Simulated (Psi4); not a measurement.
**C2H2N2 (SMILES [H]/N=C/C#N) at r2SCAN/6-311+G(d,p)**

What is the energy change on altering one bond length of C2H2N2 at r2SCAN/6-311+G**? 

Program for the calculation: Psi4 1.11.

## (1) Starting point

C2H2N2 has 6 atoms, charge 0, and is taken as a singlet. As SMILES, `[H]/N=C/C#N`. The coordinates come from a GFN2-xTB relaxation.

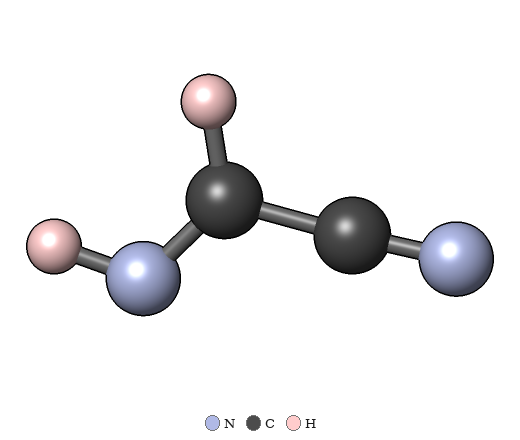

The structure, seen from a chosen angle (nitrogen light blue, carbon dark grey, hydrogen pink).

## (2) A single-point energy at r2SCAN/6-311+G(d,p)

c2h2n2.json reads:

```json
{
 "schema_name": "qcschema_input",
 "schema_version": 1,
 "molecule": {
  "schema_name": "qcschema_molecule",
  "schema_version": 2,
  "symbols": ["N", "C", "C", "N", "H", "H"],
  "geometry": [1.30101975, -3.68082744, 2.17732354, 0.76460209, -1.85828108, 1.14368115, 0.21384141, 0.44996269, -0.12986198, -1.93007178, 0.81938525, -1.07674705, 1.82991629, 1.75893818, -0.1580189, -2.17930776, 2.51082241, -1.95635787],
  "molecular_charge": 0,
  "molecular_multiplicity": 1,
  "fix_symmetry": "c1"
 },
 "driver": "energy",
 "model": {
  "method": "r2scan",
  "basis": "6-311+G**"
 },
 "keywords": {
  "reference": "rks",
  "puream": true,
  "e_convergence": 1e-09,
  "d_convergence": 1e-08,
  "scf_type": "pk",
  "dft_radial_points": 99,
  "dft_spherical_points": 590
 }
}
```

Command:

```sh
$ psi4 --qcschema c2h2n2.json -n 1 --memory 1600MB
```

stdout, cut to the lines that bear on the results:

```text
[...]
  Running in c1 symmetry.
[...]
  Nuclear repulsion =   90.977759880673560
[...]
  Multiplicity = 1
[...]
  Nalpha       = 14
  Nbeta        = 14
[...]
    Number of basis functions: 100
[...]
   @RKS iter   1:  -186.51120429969725   -3.84151e-01   8.05918e-03 ADIIS/DIIS
[...]
   @RKS iter  12:  -186.80884621191888   -1.42109e-12   4.48016e-09 DIIS
[...]
    Orbital Energies [Eh]
    ---------------------
    Doubly Occupied:
       1A    -14.199339     2A    -14.184469     3A    -10.145968
       4A    -10.090602     5A     -0.934217     6A     -0.897110
       7A     -0.695203     8A     -0.531471     9A     -0.495935
      10A     -0.397547    11A     -0.354871    12A     -0.339552
      13A     -0.321556    14A     -0.279829
[...]
  @RKS Final Energy:  -186.80884621191888
   => Energetics <=
    Nuclear Repulsion Energy =             90.9777598806735597
    One-Electron Energy =                -431.3862088290699717
    Two-Electron Energy =                 178.8313373162338848
    DFT Exchange-Correlation Energy =     -25.2317345797563313
    Empirical Dispersion Energy =           0.0000000000000000
    VV10 Nonlocal Energy =                  0.0000000000000000
    Total Energy =                       -186.8088462119188762
[...]
 Multipole Moments:
 ------------------------------------------------------------------------------------
     Multipole            Electronic (a.u.)      Nuclear  (a.u.)        Total (a.u.)
 ------------------------------------------------------------------------------------
 L = 1.  Multiply by 2.5417464519 to convert [e a0] to [Debye]
 Dipole X            :          0.4753797           -0.2196096            0.2557701
 Dipole Y            :         -1.5608688            3.0868434            1.5259746
 Dipole Z            :          0.9000389           -1.5165124           -0.6164735
 Magnitude           :                                                    1.6655499
[...]
```

The result, in JSON:

```text
{
 "driver": "energy",
 "model": {
  "method": "r2scan",
  "basis": "6-311+G**"
 },
 "success": true,
 "return_result": -186.80884621191888,
 "properties": {
  "calcinfo_nbasis": 100,
  "calcinfo_nmo": 100,
  "calcinfo_nalpha": 14,
  "calcinfo_nbeta": 14,
  "calcinfo_natom": 6,
  "nuclear_repulsion_energy": 90.97775988067356,
  "return_energy": -186.80884621191888,
  "scf_one_electron_energy": -431.38620882907,
  "scf_two_electron_energy": 178.83133731623388,
  "scf_xc_energy": -25.23173457975633,
  "scf_dipole_moment": [0.25577008849684546, 1.5259745743064737, -0.6164735046304886],
  "scf_total_energy": -186.80884621191888,
  "scf_iterations": 12
 }
}
```

Run time: 66 s. Hardware: 1 thread of Intel Xeon Platinum 8488C (Sapphire Rapids), shared host; peak memory 0.78 GiB.

## (3) The distorted shape, same level

job.dat reads:

```
memory 1.6 GB

molecule geom {
  0 1
  N      0.728039    -2.216342     1.291837
  C      0.444179    -1.251892     0.744857
  C      0.152729    -0.030422     0.070927
  N     -0.981781     0.165068    -0.430143
  H      1.007919     0.662258     0.056027
  H     -1.153240     1.328670    -1.035260
  symmetry c1
}

set basis 6-311+G**
set puream true
set e_convergence 1e-09
set d_convergence 1e-08
set scf_type pk
set dft_radial_points 99
set dft_spherical_points 590

energy("r2scan")
```

Command:

```sh
$ psi4 job.dat job.out -n 1
```

job.out, cut to the lines that bear on the results:

```text
[...]
  Running in c1 symmetry.
[...]
  Nuclear repulsion =   89.799730628063671
[...]
  Multiplicity = 1
[...]
  Nalpha       = 14
  Nbeta        = 14
[...]
    Number of basis functions: 100
[...]
   @RKS iter   1:  -186.44316914395947   -4.04669e-01   8.04108e-03 ADIIS/DIIS
[...]
   @RKS iter  13:  -186.76974657755625   -1.25056e-12   1.99114e-09 DIIS
[...]
    Orbital Energies [Eh]
    ---------------------
    Doubly Occupied:
       1A    -14.222451     2A    -14.186208     3A    -10.144530
       4A    -10.093946     5A     -0.926693     6A     -0.894817
       7A     -0.678788     8A     -0.520423     9A     -0.460534
      10A     -0.397893    11A     -0.356159    12A     -0.341173
      13A     -0.321372    14A     -0.278369
[...]
  @RKS Final Energy:  -186.76974657755625
   => Energetics <=
    Nuclear Repulsion Energy =             89.7997306280636707
    One-Electron Energy =                -429.1047641192177480
    Two-Electron Energy =                 177.6645424364307928
    DFT Exchange-Correlation Energy =     -25.1292555228329633
    Empirical Dispersion Energy =           0.0000000000000000
    VV10 Nonlocal Energy =                  0.0000000000000000
    Total Energy =                       -186.7697465775562478
[...]
 Multipole Moments:
 ------------------------------------------------------------------------------------
     Multipole            Electronic (a.u.)      Nuclear  (a.u.)        Total (a.u.)
 ------------------------------------------------------------------------------------
 L = 1.  Multiply by 2.5417464519 to convert [e a0] to [Debye]
 Dipole X            :          0.5238276           -0.2553246            0.2685030
 Dipole Y            :         -1.8254651            3.3292202            1.5037551
 Dipole Z            :          1.0410230           -1.6425576           -0.6015347
 Magnitude           :                                                    1.6417116
[...]
```

Wall time 69 s (1 thread of Intel Xeon Platinum 8488C (Sapphire Rapids), shared host); peak memory 0.77 GiB.

## (4) Summary of results

At r2SCAN/6-311+G**:

| quantity | value |
| --- | --- |
| first shape: total energy | -186.80885 Eh |
| first shape: dipole moment | 4.23 D |
| first shape: HOMO energy | -7.61 eV |
| first shape: LUMO energy | -3.27 eV |
| first shape: HOMO–LUMO gap | 4.35 eV |
| distorted shape: total energy | -186.76975 Eh |
| distorted shape: dipole moment | 4.17 D |
| distorted shape: HOMO energy | -7.57 eV |
| distorted shape: LUMO energy | -3.21 eV |
| distorted shape: HOMO–LUMO gap | 4.36 eV |
| energy change with the N4–H6 bond stretched from 1.017 to 1.323 Å | 1.064 eV |

What this shows: With the N4–H6 bond stretched from 1.017 to 1.323 Å the energy rises by 1.06 eV (103 kJ/mol). The first shape isn't relaxed at this level, so the change isn't measured from a minimum.
